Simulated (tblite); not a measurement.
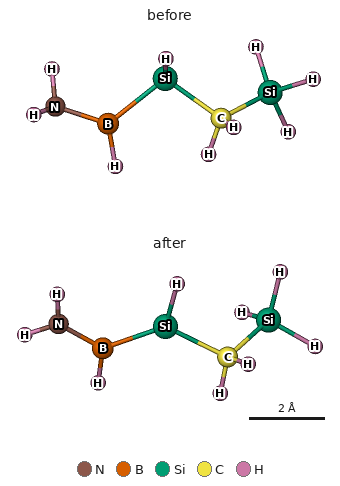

The structure of CH₉BNSi₂ (multiplicity 2) before (top) and after (bottom) a relaxation, at one scale.

The picture is a ball-and-stick view, seen at a tilt.

Method: tblite, GFN2-xTB geometry optimisation, gas phase. 

Question: Summarise the run.

Answer: The atom that moves furthest after the best rigid fit is an H atom (1.32 Å). By element the largest moves are H 1.32 Å, Si 0.65 Å, N 0.41 Å, C 0.36 Å, B 0.27 Å. Some distances before and after: B–N 1.496 → 1.407 Å, C–Si 1.830 → 1.897 Å, B–Si 1.961 → 1.895 Å, C–Si 1.851 → 1.910 Å. Bond angles that change, for instance: B–Si–H 105.0° → 128.9°, B–Si–C 106.0° → 125.0°, B–N–H 113.6° → 124.1°. Among other motions, groups turn about C–Si by about 50°. Over 123 geometry steps the energy falls by 1.450 eV. The run took 0.57 s on 1 thread of Arm Neoverse V2 (shared host).
